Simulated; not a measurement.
# A two-dimensional sheet of SiCCl₂ of the chair type: a line through a two-coordinate scan

One line of a two-coordinate grid on a two-dimensional sheet of SiCCl₂ of the chair type (4 atoms in the cell): lattice constant a of the sheet (both vectors scaled alike) is varied, at thickness: height of Cl3 above Cl4, all heights scaled alike = 4.419 Å.

Method: DFT PBE+D3(BJ), scalar-relativistic, plane waves, PAW.

19 further runs of the same task are left out: 19 set aside as unsound or not needed.

### 1 Starting point

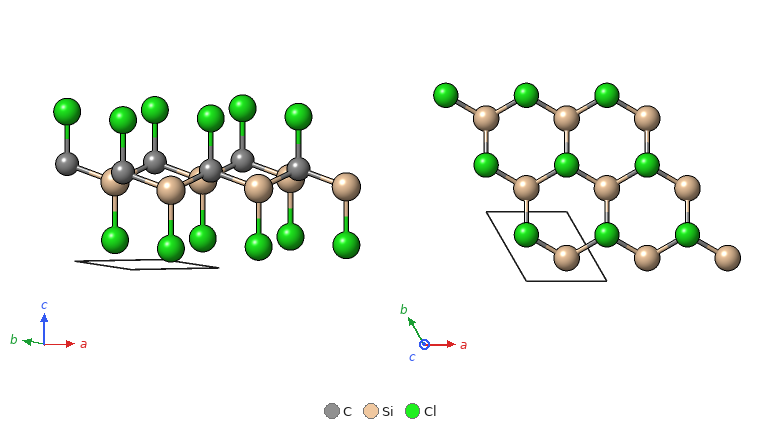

The starting structure, seen from the side (left, normal up) and from above (right) (carbon grey, silicon light orange, chlorine green; 3×3 surface cells (two deep in side views), with atoms on the cell's edges repeated; the outline under the slab is one cell, and the vacuum is left out).

Structure file:

```xyz
4
Lattice="3.0870 0.0000 0.0000 -1.5435 2.6734 0.0000 0.0000 0.0000 32.0000" Properties=species:S:1:pos:R:3 pbc="T T T"
C     0.0000    1.7823   16.2387
Si    1.5435    0.8911   15.6913
Cl    0.0000    1.7823   18.0695
Cl    1.5435    0.8911   13.6505
```

This is the geometry of the first run shown, built on a cell relaxed beforehand with the same method.

### 2 What is varied

Atoms count from 1 in the order of the input.

The lattice constant and the thickness of a sheet are varied, nothing relaxed.

The axes are (1) lattice constant a of the sheet (both vectors scaled alike): 7 values from 3.087 to 3.412 Å; (2) thickness: height of Cl3 above Cl4, all heights scaled alike: 7 values from 4.132 to 4.707 Å.

Nothing else is relaxed. Points are written as (first, second).

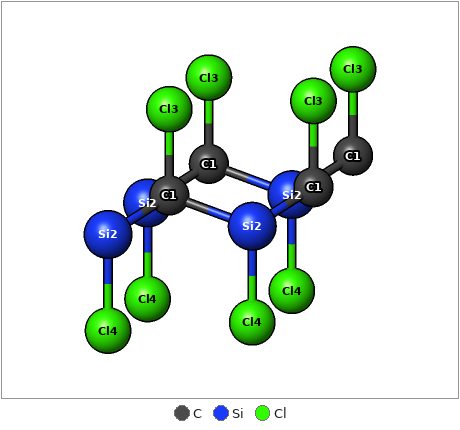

The geometry at (3.087 Å, 4.419 Å).

### 3 Grid point (3.087 Å, 4.419 Å)

Along c the cell is not periodic, so the sheet has no images above or below.

The input, input.yaml:

```yaml
crystal:
  lattice:
    - [3.087, 0.0, 0.0]
    - [-1.5435, 2.6734204215, 0.0]
    - [0.0, 0.0, 32.0]
  atoms:
    - { symbol: C, position: [0.3333333333, 0.6666666667, 0.5074578858] }
    - { symbol: Si, position: [0.6666666667, 0.3333333333, 0.490354637] }
    - { symbol: Cl, position: [0.3333333333, 0.6666666667, 0.564671496] }
    - { symbol: Cl, position: [0.6666666667, 0.3333333333, 0.426577746] }
  periodic: [true, true, false]
basis:
  ecutwfc: 420
kpoints:
  mp_grid: { grid: [9, 9, 1] }
hamiltonian:
  xc: pbe
  dispersion: d3bj
scf:
  occupations: { method: gaussian, width: 0.02 }
output:
  forces: true
  stress: true
  eigenvalues: true
```

Launch:

```bash
> dft run input.yaml --threads 1 --pin off --max-ram 3072MiB --backend cpu --events-out ev --progress --plain --runs-dir out
```

The program printed:

```text
Warning: RAYON_NUM_THREADS=1 ignored (pool sized by the plan → 1); use --threads N
Engine: dft, x86_64-unknown-linux-gnu
Pseudopotentials: kind: paw
Pseudopotential: C, paw, valence charge 4, recommended cutoff 420 eV (normal), C.paw
Pseudopotential: Si, paw, valence charge 4, recommended cutoff 420 eV (normal), Si.paw
Pseudopotential: Cl, paw, valence charge 7, recommended cutoff 420 eV (normal), Cl.paw
Functional definition: PBE
  parameter kappa = 0.804
  parameter beta = 0.06672455060314922
  exchange = pbe_x(kappa = kappa, mu = beta*pi^2/3)
  correlation = pbe_c(beta = beta)
Crystal: 4 atoms, lattice volume = 264.091 Å³
Basis set: ecut = 420 eV, 5135 PW (Γ), exchange–correlation on 48×48×432 points (8 copies of the dense FFT grid, shifted against one another)
Bands: 15, of which v1, the nominal top of the filled ones, is band 11 counted from 1 (10 counted from 0)
Symmetry: 6 space group operations
Space group: P3m1 (ITA 156), of the structure as read, at distance tolerance 6.4e-5 Å
k-points: 12 of 81 (time reversal used)
Non-local potential: C, projectors of the file, l = 0: 2, l = 1: 2, l = 2: 1
Non-local potential: Si, projectors of the file, l = 0: 2, l = 1: 2, l = 2: 2
Non-local potential: Cl, projectors of the file, l = 0: 2, l = 1: 2, l = 2: 2
PAW form: soft (Blöchl's): semilocal exchange-correlation on the pseudo side does not see the compensation charge
PAW one-centre angular grid: C, 110 points (default); XC on 64 Gauss nodes
PAW one-centre angular grid: Si, 110 points (default); XC on 64 Gauss nodes
PAW one-centre angular grid: Cl, 110 points (default); XC on 64 Gauss nodes
Initial density: superposition of atomic densities (neutral atoms: chi_scale 0, normalization atom), corrected by the library's trained network
Initial wavefunctions: pseudopotential atomic-orbital guess
Functional: x = pbe(κ = 0.804, μ = 0.2195149727645171), c = pbe(β = 0.06672455060314922)
SCF iter   1: F=—  HF=-3047.266989 eV  |F-HF|=—  |Δ(HF+E_count)|=         —  Δρ=2.07e-3  dr2=5.75e-2  ethr=1.77e-3  ⟨swp⟩=14.6  Hψ=2035  notcnv=0
preconditioner: auto → Resta (q_TF=auto, 1.803 Å⁻¹)  ε∞=1.8  [insulator: Δε(μ)=1.854 eV  Ē_g=11.772 eV  σ=0.020 eV  W_gap=1.00  n_scr=18 (ndim 8)  ℏωp=10.7 eV  f_vac=0.742  D(μ)=0.00/eV (n_scr^D=0)  ε∞_Penn≈1.8  vacuum switching on, ρ_ref=1.0e-2 e/Å³]
SCF iter   2: F=—  HF=-3047.263084 eV  |F-HF|=—  |Δ(HF+E_count)|=   3.91e-3  Δρ=2.01e-3  dr2=4.42e-2  ethr=2.61e-4  ⟨swp⟩=5.0  Hψ=519  notcnv=0
SCF iter   3: F=—  HF=-3047.257488 eV  |F-HF|=—  |Δ(HF+E_count)|=   5.60e-3  Δρ=8.43e-4  dr2=2.59e-3  ethr=2.01e-4  ⟨swp⟩=3.8  Hψ=294  notcnv=0
SCF iter   4: F=—  HF=-3047.257788 eV  |F-HF|=—  |Δ(HF+E_count)|=   3.00e-4  Δρ=2.97e-4  dr2=5.05e-4  ethr=1.18e-5  ⟨swp⟩=4.3  Hψ=576  notcnv=0
SCF iter   5: F=—  HF=-3047.257796 eV  |F-HF|=—  |Δ(HF+E_count)|=   8.25e-6  Δρ=9.99e-5  dr2=3.61e-5  ethr=2.29e-6  ⟨swp⟩=3.3  Hψ=361  notcnv=0
SCF iter   6: F=—  HF=-3047.257935 eV  |F-HF|=—  |Δ(HF+E_count)|=   1.40e-4  Δρ=4.09e-5  dr2=3.75e-6  ethr=1.64e-7  ⟨swp⟩=3.7  Hψ=410  notcnv=0
SCF iter   7: F=—  HF=-3047.257935 eV  |F-HF|=—  |Δ(HF+E_count)|=   5.50e-8  Δρ=1.02e-5  dr2=2.52e-7  ethr=1.71e-8  ⟨swp⟩=3.0  Hψ=400  notcnv=0
iter 8 met the thresholds in force, and the SCF goes on: an eigenvalue changes by 10.67 meV, over its tolerance of 10.00 meV (output.eigenvalues, Limitations)
SCF iter   8: F=-3047.257936 eV  HF=-3047.257936 eV  |F-HF|=9.67e-8  |Δ(HF+E_count)|=   5.42e-7  Δρ=2.93e-6  dr2=1.63e-8  ethr=4.55e-10  ⟨swp⟩=13.3  Hψ=1278  notcnv=0
SCF iter   9: F=-3047.257936 eV  HF=-3047.257936 eV  |F-HF|=2.59e-9  |Δ(HF+E_count)|=   9.95e-8  Δρ=4.78e-7  dr2=3.10e-10  ethr=7.41e-11  ⟨swp⟩=5.1  Hψ=820  notcnv=0
SCF 1 converged in 9 iterations: F = -3047.257936 eV  dr2 = 3.10e-10
SCF converged after 9 iterations
an eigenvalue changed by more than its tolerance at an iteration that met the thresholds in force, so the SCF went on 1 time: the last check found none over its tolerance
Free energy (F): -3047.257936 eV
Harris-Foulkes:  -3047.257936 eV  (|F-HF|=2.59e-9)
Internal energy: -3047.257936 eV  (E = F + TS)
E sigma→0 (E₀):  -3047.257936 eV
Fermi energy:    -4.183864 eV
--- Per-component energies (eV) ---
  E_band       = -269.090518
  E_kinetic    = 461.411992
  E_local      = -31718.704861  (includes V_loc(G=0)·N_el)
  E_nonlocal   = 109.756835
  E_hartree    = 15617.627978
  E_xc         = -320.325018
  E_vxc        = -354.206518  (∫ρ·V_xc dr)
  E_paw        = -1930.433729  (= ΣΔE_a)
  E_vpaw       = -2.603478  (= ΣTr[D̂ρ^β])
  E_aug_tail   = 0.000195  (compensation charges beyond the density's cutoff)
  E_ewald      = 14734.246955
  E_disp       = -0.838282  (pairwise vdW)
  E_smearing   = -0.000000  (= −TS)
  E_closure    = 0.000000  (closes the sum)
  Σ components = -3047.257936   (vs F -3047.257936, Δ=0.00e0)
--- Forces (eV/Å), atoms counted from 1 ---
  atom   1  C      0.00000000    -0.00000000     0.56627213
  atom   2  Si     0.00000000     0.00000000    -0.60117639
  atom   3  Cl     0.00000000     0.00000000    -0.06945875
  atom   4  Cl     0.00000000    -0.00000000     0.10436931
  max |Σ_I F_I| component: 6.31e-6 eV/Å
--- 2D stress c σ (N/m, compression-positive) ---
       11.896409       0.000000       0.000000
        0.000000      11.896409       0.000000
        0.000000       0.000000       0.000000
  P = ½ c Tr σ = 11.8964 N/m
--- Band table (eV; the first three rows and the last of 12) ---
  k-point 0: bands = ["-22.9723", "-21.7960", "-18.6742", "-12.7912", "-9.9389", "-8.0770", "-8.0770", "-6.0292", "-6.0292", "-5.0614", "-5.0614", "-3.3065", "-1.1694 (-1.1694°)", "-0.4883", "-0.0195"]
  k-point 1: bands = ["-22.8281", "-21.6768", "-18.5202", "-12.6770", "-9.9157", "-8.9537", "-8.3068", "-6.6759", "-6.1624", "-5.6912", "-5.1900", "-3.0799", "-0.6551 (-0.6552°)", "-0.3041", "0.2149"]
  k-point 2: bands = ["-22.4299", "-21.3527", "-18.0785", "-12.4395", "-10.6905", "-9.8809", "-8.8108", "-7.9766", "-7.0482", "-6.4802", "-5.4939", "-2.6912", "-1.0629 (-1.0629°)", "0.0852", "0.8089"]
  k-point 11: bands = ["-21.2163", "-20.4007", "-16.1603", "-13.8477", "-12.4546", "-10.8185", "-10.2065", "-9.4641", "-8.7979", "-8.2166", "-8.1836", "-1.5151", "-0.4895", "0.2655", "2.9832"]
  ° read free of the cell's end (the report's vacuum.weakly_bound_levels)
```

It took 11 s on 1 thread of Intel Xeon Platinum 8375C at 2.90GHz (Ice Lake), shared host; peak memory 0.45 GiB.

Read from this run: gap on the mesh 1.75 eV; ionisation potential 4.88 eV (top face), 5.24 eV (bottom face); electron affinity 3.13 eV (top face), 3.48 eV (bottom face).

### 4 The run at (3.141 Å, 4.419 Å)

Changes to input.yaml since step 3:

```diff
@@ -2,4 +2,4 @@
   lattice:
-    - [3.087, 0.0, 0.0]
-    - [-1.5435, 2.6734204215, 0.0]
+    - [3.141, 0.0, 0.0]
+    - [-1.5705, 2.7201857933, 0.0]
     - [0.0, 0.0, 32.0]
```

Launch:

```bash
> dft run input.yaml --threads 1 --pin off --max-ram 3072MiB --backend cpu --events-out ev --progress --plain --runs-dir out
```

The program printed:

```text
[... 36 lines left out ...]
SCF 1 converged in 8 iterations: F = -3047.430073 eV  dr2 = 2.10e-8
SCF converged after 8 iterations
Free energy (F): -3047.430073 eV
Harris-Foulkes:  -3047.430073 eV  (|F-HF|=4.28e-8)
Internal energy: -3047.430073 eV  (E = F + TS)
E sigma→0 (E₀):  -3047.430073 eV
Fermi energy:    -4.246477 eV
--- Per-component energies (eV) ---
  E_band       = -269.493229
  E_kinetic    = 458.706627
  E_local      = -30668.313284  (includes V_loc(G=0)·N_el)
  E_nonlocal   = 109.209008
  E_hartree    = 15093.166728
  E_xc         = -319.423056
  E_vxc        = -353.011267  (∫ρ·V_xc dr)
  E_paw        = -1930.243093  (= ΣΔE_a)
  E_vpaw       = -2.413115  (= ΣTr[D̂ρ^β])
  E_aug_tail   = 0.000196  (compensation charges beyond the density's cutoff)
  E_ewald      = 14210.276035
  E_disp       = -0.809234  (pairwise vdW)
  E_smearing   = -0.000000  (= −TS)
  E_closure    = 0.000000  (closes the sum)
  Σ components = -3047.430073   (vs F -3047.430073, Δ=0.00e0)
--- Forces (eV/Å), atoms counted from 1 ---
  atom   1  C      0.00000000    -0.00000000     0.32358364
  atom   2  Si     0.00000000     0.00000000    -0.35212928
  atom   3  Cl    -0.00000000     0.00000000    -0.03701541
  atom   4  Cl     0.00000000    -0.00000000     0.06560350
  max |Σ_I F_I| component: 4.25e-5 eV/Å
--- 2D stress c σ (N/m, compression-positive) ---
        7.198932       0.000000       0.000000
        0.000000       7.198932       0.000000
        0.000000       0.000000       0.000000
  P = ½ c Tr σ = 7.1989 N/m
--- Band table (eV; the first three rows and the last of 12) ---
  k-point 0: bands = ["-22.8545", "-21.7512", "-18.5000", "-12.7146", "-9.9208", "-8.2001", "-8.2001", "-6.3011", "-6.3011", "-5.2345", "-5.2345", "-3.2586", "-1.6066 (-1.6066°)", "-0.5000", "-0.0365"]
  k-point 1: bands = ["-22.7227", "-21.6443", "-18.3540", "-12.6146", "-9.9094", "-9.0415", "-8.4177", "-6.8847", "-6.4198", "-5.8275", "-5.3557", "-3.0239", "-1.0761 (-1.0761°)", "-0.3349", "0.1594"]
  k-point 2: bands = ["-22.3610", "-21.3557", "-17.9342", "-12.4270", "-10.6853", "-9.9039", "-8.8966", "-8.0652", "-7.0976", "-6.7061", "-5.6405", "-2.6582", "-1.3271", "0.0082", "0.7613"]
  k-point 11: bands = ["-21.2835", "-20.5270", "-16.1118", "-13.8352", "-12.3160", "-10.8141", "-10.2656", "-9.4324", "-8.7879", "-8.1603", "-8.1484", "-1.5311", "-0.4823", "0.1548", "2.4947"]
  ° read free of the cell's end (the report's vacuum.weakly_bound_levels)
```

Wall time 7.6 s (1 thread of Intel Xeon Platinum 8375C at 2.90GHz (Ice Lake), shared host); peak memory 0.46 GiB.

This gives gap on the mesh 1.98 eV; ionisation potential 5.09 eV (top face), 5.38 eV (bottom face); electron affinity 3.11 eV (top face), 3.41 eV (bottom face).

### 5 The run at (3.195 Å, 4.419 Å)

Changes to input.yaml since step 4:

```diff
@@ -2,4 +2,4 @@
   lattice:
-    - [3.141, 0.0, 0.0]
-    - [-1.5705, 2.7201857933, 0.0]
+    - [3.195, 0.0, 0.0]
+    - [-1.5975, 2.7669511651, 0.0]
     - [0.0, 0.0, 32.0]
```

Launch:

```bash
> dft run input.yaml --threads 1 --pin off --max-ram 3072MiB --backend cpu --events-out ev --progress --plain --runs-dir out
```

The program printed:

```text
Warning: RAYON_NUM_THREADS=1 ignored (pool sized by the plan → 1); use --threads N
[... 10 set-up lines as earlier in the session ...]
Crystal: 4 atoms, lattice volume = 282.893 Å³
Basis set: ecut = 420 eV, 5591 PW (Γ), exchange–correlation on 48×48×432 points (8 copies of the dense FFT grid, shifted against one another)
Bands: 15, of which v1, the nominal top of the filled ones, is band 11 counted from 1 (10 counted from 0)
[... 1 set-up line as earlier in the session ...]
Space group: P3m1 (ITA 156), of the structure as read, at distance tolerance 6.6e-5 Å
k-points: 12 of 81 (time reversal used)
[... 10 set-up lines as earlier in the session ...]
SCF iter   1: F=—  HF=-3047.536012 eV  |F-HF|=—  |Δ(HF+E_count)|=         —  Δρ=1.91e-3  dr2=6.67e-2  ethr=1.77e-3  ⟨swp⟩=14.2  Hψ=1926  notcnv=0
preconditioner: auto → Resta (q_TF=auto, 1.782 Å⁻¹)  ε∞=1.8  [insulator: Δε(μ)=2.229 eV  Ē_g=11.549 eV  σ=0.020 eV  W_gap=1.00  n_scr=18 (ndim 8)  ℏωp=10.4 eV  f_vac=0.744  D(μ)=0.00/eV (n_scr^D=0)  ε∞_Penn≈1.8  vacuum switching on, ρ_ref=9.7e-3 e/Å³]
SCF iter   2: F=—  HF=-3047.532700 eV  |F-HF|=—  |Δ(HF+E_count)|=   3.31e-3  Δρ=2.05e-3  dr2=5.38e-2  ethr=3.03e-4  ⟨swp⟩=5.0  Hψ=519  notcnv=0
SCF iter   3: F=—  HF=-3047.525131 eV  |F-HF|=—  |Δ(HF+E_count)|=   7.57e-3  Δρ=8.10e-4  dr2=1.86e-3  ethr=2.44e-4  ⟨swp⟩=3.0  Hψ=282  notcnv=0
SCF iter   4: F=—  HF=-3047.525868 eV  |F-HF|=—  |Δ(HF+E_count)|=   7.37e-4  Δρ=3.25e-4  dr2=7.52e-4  ethr=8.47e-6  ⟨swp⟩=3.8  Hψ=591  notcnv=0
SCF iter   5: F=—  HF=-3047.525758 eV  |F-HF|=—  |Δ(HF+E_count)|=   1.10e-4  Δρ=1.19e-4  dr2=6.40e-5  ethr=3.42e-6  ⟨swp⟩=2.6  Hψ=294  notcnv=0
SCF iter   6: F=—  HF=-3047.525833 eV  |F-HF|=—  |Δ(HF+E_count)|=   7.53e-5  Δρ=3.29e-5  dr2=1.05e-5  ethr=2.91e-7  ⟨swp⟩=2.9  Hψ=372  notcnv=0
SCF iter   7: F=—  HF=-3047.525833 eV  |F-HF|=—  |Δ(HF+E_count)|=   3.09e-7  Δρ=9.45e-6  dr2=3.31e-7  ethr=4.76e-8  ⟨swp⟩=2.8  Hψ=323  notcnv=0
SCF iter   8: F=-3047.525833 eV  HF=-3047.525833 eV  |F-HF|=4.00e-9  |Δ(HF+E_count)|=   7.12e-8  Δρ=2.65e-6  dr2=3.34e-8  ethr=4.55e-10  ⟨swp⟩=11.6  Hψ=1237  notcnv=0
SCF 1 converged in 8 iterations: F = -3047.525833 eV  dr2 = 3.34e-8
SCF converged after 8 iterations
Free energy (F): -3047.525833 eV
Harris-Foulkes:  -3047.525833 eV  (|F-HF|=4.00e-9)
Internal energy: -3047.525833 eV  (E = F + TS)
E sigma→0 (E₀):  -3047.525833 eV
Fermi energy:    -4.311869 eV
--- Per-component energies (eV) ---
  E_band       = -269.782443
  E_kinetic    = 456.219724
  E_local      = -29671.672679  (includes V_loc(G=0)·N_el)
  E_nonlocal   = 108.736807
  E_hartree    = 14595.533018
  E_xc         = -318.584001
  E_vxc        = -351.896567  (∫ρ·V_xc dr)
  E_paw        = -1930.065337  (= ΣΔE_a)
  E_vpaw       = -2.234336  (= ΣTr[D̂ρ^β])
  E_aug_tail   = 0.000194  (compensation charges beyond the density's cutoff)
  E_ewald      = 13713.087849
  E_disp       = -0.781409  (pairwise vdW)
  E_smearing   = -0.000000  (= −TS)
  E_closure    = -0.000000  (closes the sum)
  Σ components = -3047.525833   (vs F -3047.525833, Δ=0.00e0)
--- Forces (eV/Å), atoms counted from 1 ---
  atom   1  C      0.00000000    -0.00000000     0.13851078
  atom   2  Si     0.00000000     0.00000000    -0.15477110
  atom   3  Cl     0.00000000     0.00000000    -0.01328905
  atom   4  Cl     0.00000000    -0.00000000     0.02954594
  max |Σ_I F_I| component: 3.43e-6 eV/Å
--- 2D stress c σ (N/m, compression-positive) ---
        3.287425       0.000000       0.000000
        0.000000       3.287425       0.000000
        0.000000       0.000000       0.000000
  P = ½ c Tr σ = 3.2874 N/m
--- Band table (eV; the first three rows and the last of 12) ---
  k-point 0: bands = ["-22.7453", "-21.7142", "-18.3288", "-12.6462", "-9.9059", "-8.3111", "-8.3111", "-6.5493", "-6.5493", "-5.3843", "-5.3843", "-3.2396", "-2.0093 (-2.0093°)", "-0.5154", "-0.0365"]
  k-point 1: bands = ["-22.6251", "-21.6186", "-18.1900", "-12.5600", "-9.9053", "-9.1167", "-8.5167", "-7.0750", "-6.6552", "-5.9463", "-5.4992", "-2.9812", "-1.4907 (-1.4906°)", "-0.3737", "0.0747"]
  k-point 2: bands = ["-22.2973", "-21.3622", "-17.7903", "-12.4195", "-10.6712", "-9.9250", "-8.9709", "-8.1443", "-7.1377", "-6.9130", "-5.7673", "-2.6379", "-1.5769", "-0.0713", "0.6934"]
  k-point 11: bands = ["-21.3406", "-20.6418", "-16.0587", "-13.8177", "-12.1789", "-10.8037", "-10.3173", "-9.4030", "-8.7791", "-8.1350", "-8.0814", "-1.5425", "-0.4778", "0.0520", "2.0164"]
  ° read free of the cell's end (the report's vacuum.weakly_bound_levels)
```

It took 8.1 s on 1 thread of Intel Xeon Platinum 8375C at 2.90GHz (Ice Lake), shared host; peak memory 0.46 GiB.

Read from this run: gap on the mesh 2.14 eV; ionisation potential 5.27 eV (top face), 5.50 eV (bottom face); electron affinity 3.12 eV (top face), 3.36 eV (bottom face).

### 6 The run at (3.250 Å, 4.419 Å)

Changes to input.yaml since step 5:

```diff
@@ -2,4 +2,4 @@
   lattice:
-    - [3.195, 0.0, 0.0]
-    - [-1.5975, 2.7669511651, 0.0]
+    - [3.25, 0.0, 0.0]
+    - [-1.625, 2.8145825623, 0.0]
     - [0.0, 0.0, 32.0]
```

Launch:

```bash
> dft run input.yaml --threads 1 --pin off --max-ram 3072MiB --backend cpu --events-out ev --progress --plain --runs-dir out
```

The program printed:

```text
[... 36 lines left out ...]
SCF 1 converged in 8 iterations: F = -3047.556203 eV  dr2 = 2.88e-8
SCF converged after 8 iterations
Free energy (F): -3047.556203 eV
Harris-Foulkes:  -3047.556203 eV  (|F-HF|=2.37e-8)
Internal energy: -3047.556203 eV  (E = F + TS)
E sigma→0 (E₀):  -3047.556203 eV
Fermi energy:    -4.396753 eV
--- Per-component energies (eV) ---
  E_band       = -269.972209
  E_kinetic    = 453.890894
  E_local      = -28708.153907  (includes V_loc(G=0)·N_el)
  E_nonlocal   = 108.327769
  E_hartree    = 14114.432961
  E_xc         = -317.789991
  E_vxc        = -350.838806  (∫ρ·V_xc dr)
  E_paw        = -1929.895826  (= ΣΔE_a)
  E_vpaw       = -2.062555  (= ΣTr[D̂ρ^β])
  E_aug_tail   = 0.000193  (compensation charges beyond the density's cutoff)
  E_ewald      = 13232.385943
  E_disp       = -0.754239  (pairwise vdW)
  E_smearing   = -0.000000  (= −TS)
  E_closure    = 0.000000  (closes the sum)
  Σ components = -3047.556203   (vs F -3047.556203, Δ=0.00e0)
--- Forces (eV/Å), atoms counted from 1 ---
  atom   1  C     -0.00000000     0.00000000     0.00156057
  atom   2  Si     0.00000000    -0.00000000    -0.00002002
  atom   3  Cl     0.00000000     0.00000000     0.00244610
  atom   4  Cl    -0.00000000     0.00000000    -0.00392711
  max |Σ_I F_I| component: 5.95e-5 eV/Å
--- 2D stress c σ (N/m, compression-positive) ---
       -0.000924       0.000000       0.000000
        0.000000      -0.000924       0.000000
        0.000000       0.000000       0.000000
  P = ½ c Tr σ = -0.0009 N/m
--- Band table (eV; the first three rows and the last of 12) ---
  k-point 0: bands = ["-22.6425", "-21.6831", "-18.1573", "-12.5848", "-9.8935", "-8.4125", "-8.4125", "-6.7797", "-6.7797", "-5.5157", "-5.5157", "-3.2779", "-2.3491", "-0.5348", "-0.0358"]
  k-point 1: bands = ["-22.5333", "-21.5981", "-18.0252", "-12.5121", "-9.9025", "-9.1817", "-8.6062", "-7.2512", "-6.8738", "-6.0519", "-5.6250", "-2.9610", "-1.8821", "-0.4294", "-0.0997"]
  k-point 2: bands = ["-22.2374", "-21.3716", "-17.6443", "-12.4163", "-10.6488", "-9.9438", "-9.0360", "-8.2161", "-7.1704", "-7.1054", "-5.8783", "-2.6395", "-1.8076", "-0.1574", "0.5458"]
  k-point 11: bands = ["-21.3897", "-20.7477", "-16.0009", "-13.7953", "-12.0411", "-10.7878", "-10.3621", "-9.3751", "-8.7711", "-8.1081", "-8.0143", "-1.5504", "-0.4762", "-0.0459", "1.5474"]
```

Run time: 7.2 s. Hardware: 1 thread of Intel Xeon Platinum 8375C at 2.90GHz (Ice Lake), shared host; peak memory 0.46 GiB.

Read from this run: gap on the mesh 2.24 eV; ionisation potential 5.43 eV (top face), 5.60 eV (bottom face); electron affinity 3.19 eV (top face), 3.37 eV (bottom face).

(Continued in part 2 of 2.)
